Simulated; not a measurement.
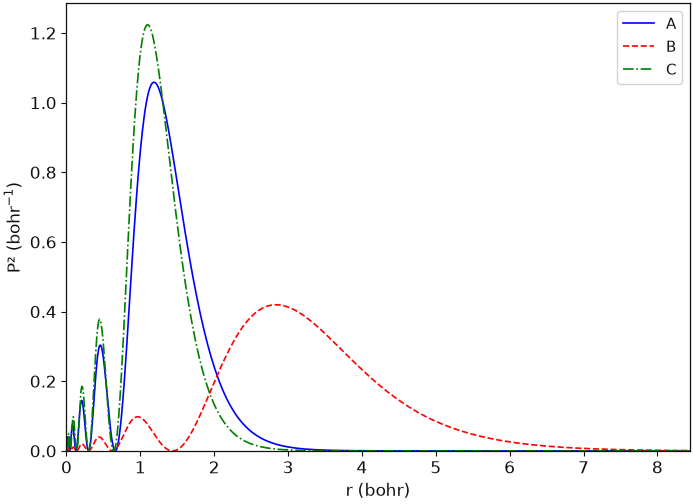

Fig. 1: The radial probability densities P² (large components) of 7s, 6s and 6p1/2. A is 6p1/2; B is 7s; C is 6s. 6s: outer maximum at 1.10 bohr, ⟨r⟩ = 1.20 bohr, 5 nodes, eigenvalue −72.7 eV; 6p1/2: outer maximum at 1.19 bohr, ⟨r⟩ = 1.34 bohr, 4 nodes, eigenvalue −47.9 eV; 7s: outer maximum at 2.84 bohr, ⟨r⟩ = 3.25 bohr, 6 nodes, eigenvalue −9.50 eV. The innermost lobes are too small to be seen at this scale.

## Run report: No, atomic calculation

System: the neutral nobelium atom in the configuration [Xe] 4f14 5d10 5f14 6s2 6p5 6f1 7s2 (6p1/2: 2, 6p3/2: 3, 6f5/2: 1).
Method: Dirac Kohn-Sham, PW91, spin-unpolarised, spherical densities, finite nucleus (the in-house radial solver).

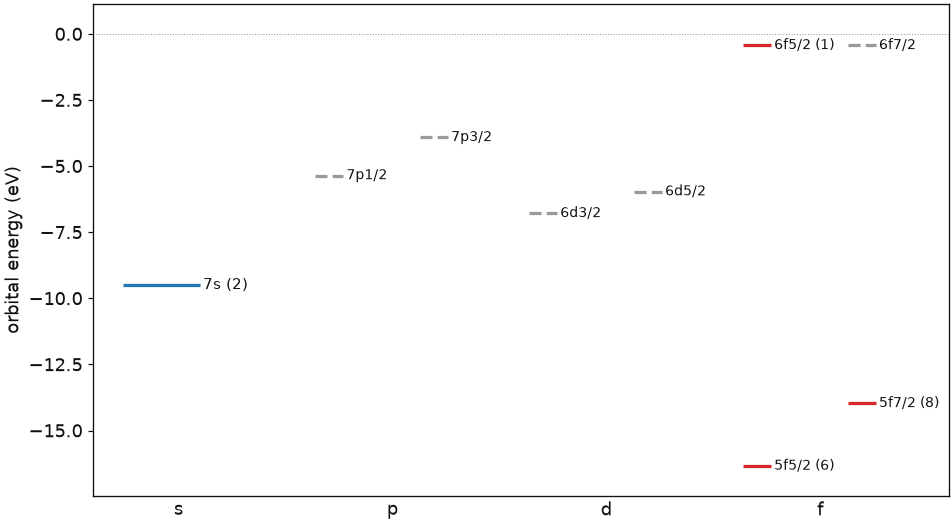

Fig. 2: The outer levels are drawn by angular momentum (occupations in brackets, the lower j at the left of each column, empty levels dashed). The highest occupied level is 6f5/2 at −0.427 eV. From the top down the occupied levels run 6f5/2 (−0.427 eV), 7s (−9.50 eV), 5f7/2 (−14.0 eV), 5f5/2 (−16.3 eV). The lowest empty level drawn is 6d3/2 at −6.78 eV, below the highest occupied one, so this filling isn't the aufbau one. Spin-orbit splittings: 6f 0.000231 eV, 7p 1.44 eV, 6d 0.822 eV, 5f 2.37 eV. The order isn't aufbau: the empty 6d3/2, 6d5/2 and 7p1/2 levels lie under the highest occupied one.

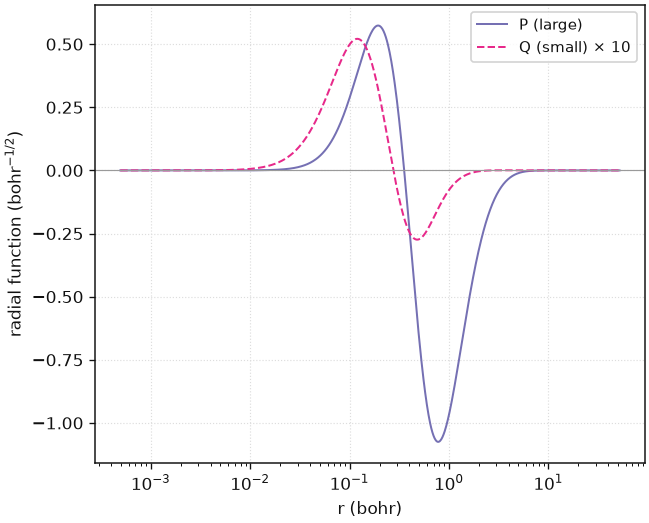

Fig. 3: The large and small radial components of one occupied spinor. It is 5f5/2. The spinor has κ = 3: the large component has l = 3 and 1 radial node (r = 0.354 bohr), the small one has l = 2. The small component carries 0.059 % of the norm; ⟨r⟩ = 1.02 bohr and the eigenvalue is −16.3 eV. The nodes of P give n − l − 1 and its extent picks the shell; Q has as many nodes as P for κ < 0 and one more for κ > 0.

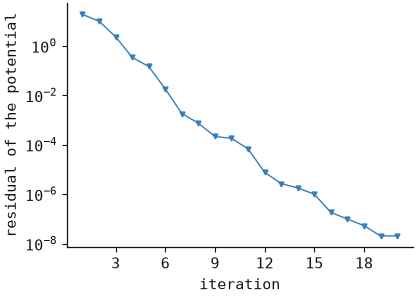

Fig. 4: Convergence: residual of the potential against the iteration. The residual falls almost steadily, with no more than small rises or pauses. It goes from 19 to 2.0×10⁻⁸ in 20 steps.

These pictures come from the run below.

### Input
```
Z 102
configuration [Hg] 5f14 6p5 7s2 6f1 6d0 7p0 7f0
relativity Dirac
functional pw91,pw91
spin unpolarised
j_filling energy
nucleus finite rms 5.8989 fm
c 137.035999084
```

Energies in input and log are in hartree, lengths in bohr (the nuclear radius in fm).

Launched within a batch (the task file carries these settings):
```bash
python <driver script> task.json out
```

### Output
```
1s1/2   1   2.0000       -5493.54177120
2s1/2   1   2.0000       -1068.92321575
2p1/2   1   2.0000       -1036.41591495
2p3/2   1   4.0000        -798.00525387
3s1/2   1   2.0000        -278.48462341
3p1/2   1   2.0000        -263.15625260
3p3/2   1   4.0000        -206.76238125
3d3/2   1   4.0000        -182.65214279
3d5/2   1   6.0000        -171.99091549
4s1/2   1   2.0000         -75.12990461
4p1/2   1   2.0000         -67.91038466
4p3/2   1   4.0000         -52.46604908
4d3/2   1   4.0000         -41.09078813
4d5/2   1   6.0000         -38.38200663
4f5/2   1   6.0000         -23.39024301
4f7/2   1   8.0000         -22.62891493
5s1/2   1   2.0000         -17.58707420
5p1/2   1   2.0000         -14.55747008
5p3/2   1   4.0000         -10.49107476
5d3/2   1   4.0000          -6.06344325
5d5/2   1   6.0000          -5.46745515
5f5/2   1   6.0000          -0.60047317
5f7/2   1   8.0000          -0.51340269
6s1/2   1   2.0000          -2.67231869
6p1/2   1   2.0000          -1.76008806
6p3/2   1   3.0000          -1.13611235
7s1/2   1   2.0000          -0.34897449
6f5/2   1   1.0000          -0.01569883
6f7/2   1   0.0000          -0.01569033
6d3/2   1   0.0000          -0.24926151
6d5/2   1   0.0000          -0.21905078
7p1/2   1   0.0000          -0.19681430
7p3/2   1   0.0000          -0.14383164
7f5/2   1   0.0000          -0.00079455
7f7/2   1   0.0000          -0.00078466
Etot -36761.45188244886
Ekin 48013.06480346304
Encl -97671.9605084876
Eh 13483.123358417906
Exc -585.6795358422162
err 2.038161710126363e-08
it 20
```

### Orbitals

```csv
orbital,occupation,energy (eV),⟨r⟩ (bohr),outer maximum (bohr)
1s,2,−149486.9,0.01162,0.00664
2s,2,−29086.9,0.04784,0.0411
2p1/2,2,−28202.3,0.03804,0.0283
2p3/2,4,−21714.8,0.04973,0.0386
3s,2,−7578.0,0.1253,0.117
3p1/2,2,−7160.8,0.1168,0.107
3p3/2,4,−5626.3,0.1377,0.128
3d3/2,4,−4970.2,0.1180,0.0973
3d5/2,6,−4680.1,0.1240,0.102
4s,2,−2044.4,0.2700,0.259
4p1/2,2,−1847.9,0.2665,0.254
4p3/2,4,−1427.7,0.3060,0.292
4d3/2,4,−1118.1,0.2991,0.278
4d5/2,6,−1044.4,0.3103,0.289
4f5/2,6,−636.481,0.2921,0.240
4f7/2,8,−615.764,0.2974,0.244
5s,2,−478.569,0.5463,0.525
5p1/2,2,−396.129,0.5612,0.534
5p3/2,4,−285.477,0.6440,0.609
5d3/2,4,−164.995,0.7009,0.642
5d5/2,6,−148.777,0.7291,0.666
6s,2,−72.717,1.205,1.10
6p1/2,2,−47.894,1.337,1.19
6p3/2,3,−30.915,1.619,1.41
5f5/2,6,−16.340,1.021,0.778
5f7/2,8,−13.970,1.059,0.795
7s,2,−9.496,3.245,2.84
6d3/2,0,−6.783,2.605,1.98
6d5/2,0,−5.961,2.798,2.12
7p1/2,0,−5.356,4.050,3.45
7p3/2,0,−3.914,4.883,4.14
6f5/2,1,−0.427,16.64,16.0
6f7/2,0,−0.427,16.65,16.0
```

### Results in brief

```
                       quantity                                                                 value
                        outcome                                                             converged
                   total energy                                                   −36761.4519 hartree
                 kinetic energy                                                    48013.0648 hartree
        electron–nucleus energy                                                   −97671.9605 hartree
                 Hartree energy                                                    13483.1234 hartree
    exchange–correlation energy                                                   −585.679536 hartree
radius at density 0.001 e/bohr³                                                             4.62 bohr
                 SCF iterations                                                                    20
                       hardware  1 thread of Arm Neoverse V2, 95 GiB of memory available, shared host
```

Timing: the run behind this took 0.27 s of wall time on one thread of Arm Neoverse V2. The machine was shared with other jobs.
